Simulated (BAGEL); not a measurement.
# HF/STO-3G (density fitting with qzvpp-jkfit) run of C3H6O (acetone)

What is the energy change on altering one bond length of C3H6O (acetone) at HF/STO-3G (density fitting with qzvpp-jkfit)? 

The results are computed with BAGEL 1.2.2.

3 further runs of the same task are left out: 3 set aside as unsound or not needed. Runs told in other sessions of the task aren't counted.

## Step 1: The system as given

The species is C3H6O (10 atoms), meant as a singlet with charge 0. SMILES: `CC(C)=O`. The shape is that of a PBE0-D4/def2-TZVP optimisation.

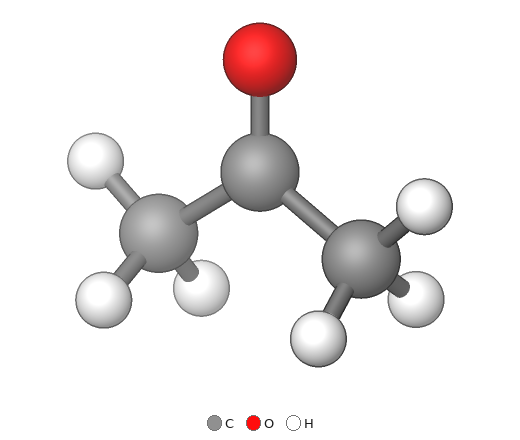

Viewed from a chosen angle; carbon grey, oxygen red, hydrogen white.

## Step 2: The energy at HF/STO-3G (density fitting with qzvpp-jkfit)

File input.json:

```json
{ "bagel" : [

{
  "title" : "molecule",
  "basis" : "sto-3g",
  "df_basis" : "qzvpp-jkfit",
  "angstrom" : true,
  "geometry" : [
    { "atom" : "C", "xyz" : [      -0.763500,       0.843700,      -0.605500 ] },
    { "atom" : "C", "xyz" : [       0.498000,       0.046700,      -0.400600 ] },
    { "atom" : "C", "xyz" : [       0.525100,      -0.866200,       0.797100 ] },
    { "atom" : "O", "xyz" : [       1.435000,       0.134800,      -1.154100 ] },
    { "atom" : "H", "xyz" : [      -1.637300,       0.186500,      -0.611300 ] },
    { "atom" : "H", "xyz" : [      -0.898500,       1.540800,       0.227000 ] },
    { "atom" : "H", "xyz" : [      -0.707800,       1.399400,      -1.539600 ] },
    { "atom" : "H", "xyz" : [      -0.233900,      -1.646100,       0.683600 ] },
    { "atom" : "H", "xyz" : [       1.506700,      -1.325600,       0.895800 ] },
    { "atom" : "H", "xyz" : [       0.276100,      -0.314000,       1.707400 ] }
  ]
},

{
  "title" : "hf"
},

{
  "title" : "print",
  "file" : "orbitals.molden",
  "orbitals" : true
}

]}
```

Started as:

```sh
$ BAGEL_NUM_THREADS=1 BAGEL input.json > input.out
```

Log:

```text
* using 1 threads per process

  ===============================================================
  ===============================================================

  *** Geometry ***

  { "atom" : "C", "xyz" : [     -1.442806,      1.594362,     -1.144229 ] },
  { "atom" : "C", "xyz" : [      0.941084,      0.088250,     -0.757024 ] },
  { "atom" : "C", "xyz" : [      0.992295,     -1.636881,      1.506301 ] },
  { "atom" : "O", "xyz" : [      2.711757,      0.254735,     -2.180933 ] },
  { "atom" : "H", "xyz" : [     -3.094049,      0.352434,     -1.155190 ] },
  { "atom" : "H", "xyz" : [     -1.697919,      2.911690,      0.428968 ] },
  { "atom" : "H", "xyz" : [     -1.337548,      2.644483,     -2.909422 ] },
  { "atom" : "H", "xyz" : [     -0.442007,     -3.110678,      1.291817 ] },
  { "atom" : "H", "xyz" : [      2.847250,     -2.505021,      1.692817 ] },
  { "atom" : "H", "xyz" : [      0.521753,     -0.593374,      3.226518 ] },

  Number of auxiliary basis functions:      410

  Since a DF basis is specified, we compute 2- and 3-index integrals:
    o Being stored without compression. Storage requirement is 0.002 GB

  Number of basis functions:       26
  Number of electrons      :       32

    * METHOD: MOLECULE                             0.13

  *** RHF ***

  === Nuclear Repulsion ===
   119.9187136034

      * DIIS with orbital gradients will be used.

  === RHF iteration (sto-3g) ===
      0       -189.38572923          0.02622282           0.01
      1       -189.47599444          0.01886242           0.01
      2       -189.53167284          0.00187609           0.01
      3       -189.53342778          0.00054680           0.01
      4       -189.53358772          0.00014146           0.01
      5       -189.53359644          0.00002368           0.01
      6       -189.53359666          0.00000364           0.01
      7       -189.53359666          0.00000125           0.01
      8       -189.53359666          0.00000025           0.01
      9       -189.53359666          0.00000015           0.01
     10       -189.53359666          0.00000009           0.01
     11       -189.53359666          0.00000002           0.01
     12       -189.53359666          0.00000000           0.01
    * SCF iteration converged.

    * Permanent dipole moment:
           (    0.584530,     0.054856,    -0.470143) a.u.

    * METHOD: HF                                   0.22

    * METHOD: PRINT                                0.00

  ===============================================================
```

It took 0.46 s on 1 thread of Arm Neoverse V1, shared host.

## Step 3: The distorted shape at the same level

File input.json:

```json
{ "bagel" : [

{
  "title" : "molecule",
  "basis" : "sto-3g",
  "df_basis" : "qzvpp-jkfit",
  "angstrom" : true,
  "geometry" : [
    { "atom" : "C", "xyz" : [   -1.141923,    1.082783,   -0.666966 ] },
    { "atom" : "C", "xyz" : [    0.498000,    0.046700,   -0.400600 ] },
    { "atom" : "C", "xyz" : [    0.525100,   -0.866200,    0.797100 ] },
    { "atom" : "O", "xyz" : [    1.435000,    0.134800,   -1.154100 ] },
    { "atom" : "H", "xyz" : [   -2.015723,    0.425583,   -0.672766 ] },
    { "atom" : "H", "xyz" : [   -1.276923,    1.779883,    0.165534 ] },
    { "atom" : "H", "xyz" : [   -1.086223,    1.638483,   -1.601066 ] },
    { "atom" : "H", "xyz" : [   -0.233900,   -1.646100,    0.683600 ] },
    { "atom" : "H", "xyz" : [    1.506700,   -1.325600,    0.895800 ] },
    { "atom" : "H", "xyz" : [    0.276100,   -0.314000,    1.707400 ] }
  ]
},
{ "title" : "hf" },
{ "title" : "print", "file" : "orbitals.molden", "orbitals" : true }

]}
```

Started as:

```sh
$ BAGEL_NUM_THREADS=1 BAGEL input.json > input.out
```

Log:

```text
* using 1 threads per process

  ===============================================================
  ===============================================================

  *** Geometry ***

  { "atom" : "C", "xyz" : [     -2.157922,      2.046163,     -1.260383 ] },
  { "atom" : "C", "xyz" : [      0.941084,      0.088250,     -0.757024 ] },
  { "atom" : "C", "xyz" : [      0.992295,     -1.636881,      1.506301 ] },
  { "atom" : "O", "xyz" : [      2.711757,      0.254735,     -2.180933 ] },
  { "atom" : "H", "xyz" : [     -3.809164,      0.804235,     -1.271343 ] },
  { "atom" : "H", "xyz" : [     -2.413035,      3.363491,      0.312814 ] },
  { "atom" : "H", "xyz" : [     -2.052664,      3.096284,     -3.025576 ] },
  { "atom" : "H", "xyz" : [     -0.442007,     -3.110678,      1.291817 ] },
  { "atom" : "H", "xyz" : [      2.847250,     -2.505021,      1.692817 ] },
  { "atom" : "H", "xyz" : [      0.521753,     -0.593374,      3.226518 ] },

  Number of auxiliary basis functions:      410

  Since a DF basis is specified, we compute 2- and 3-index integrals:
    o Being stored without compression. Storage requirement is 0.002 GB

  Number of basis functions:       26
  Number of electrons      :       32

    * METHOD: MOLECULE                             0.12

  *** RHF ***

  === Nuclear Repulsion ===
   112.3157520505

      * DIIS with orbital gradients will be used.

  === RHF iteration (sto-3g) ===
      0       -189.33516758          0.02588328           0.01
      1       -189.40097518          0.02111003           0.01
      2       -189.46405737          0.00228900           0.01
      3       -189.46639155          0.00080576           0.01
      4       -189.46670697          0.00037210           0.01
      5       -189.46677762          0.00006777           0.01
      6       -189.46677894          0.00001583           0.01
      7       -189.46677904          0.00000612           0.01
      8       -189.46677905          0.00000061           0.01
      9       -189.46677905          0.00000020           0.01
     10       -189.46677905          0.00000008           0.01
     11       -189.46677905          0.00000004           0.01
     12       -189.46677905          0.00000002           0.01
     13       -189.46677905          0.00000001           0.01
    * SCF iteration converged.

    * Permanent dipole moment:
           (    0.464342,     0.164887,    -0.529791) a.u.

    * METHOD: HF                                   0.24

    * METHOD: PRINT                                0.00

  ===============================================================
```

It took 0.48 s on 1 thread of Arm Neoverse V1, shared host.

## Step 4: What came out

Level: HF/STO-3G (density fitting with qzvpp-jkfit).

```
                                                         quantity          value
                                        first shape: total energy  -189.53360 Eh
                                       first shape: dipole moment         1.91 D
                                         first shape: HOMO energy       -8.81 eV
                                         first shape: LUMO energy        8.17 eV
                                       first shape: HOMO–LUMO gap       16.98 eV
                                    distorted shape: total energy  -189.46678 Eh
                                   distorted shape: dipole moment         1.84 D
                                     distorted shape: HOMO energy       -7.83 eV
                                     distorted shape: LUMO energy        8.14 eV
                                   distorted shape: HOMO–LUMO gap       15.98 eV
energy change with the C1–C2 bond stretched from 1.506 to 1.958 Å       1.818 eV
```

With the C1–C2 bond stretched from 1.506 to 1.958 Å the energy rises by 1.82 eV (42 kcal/mol). The first shape isn't relaxed at this level, so the change isn't measured from a minimum. The minimal basis adds a large error of its own.
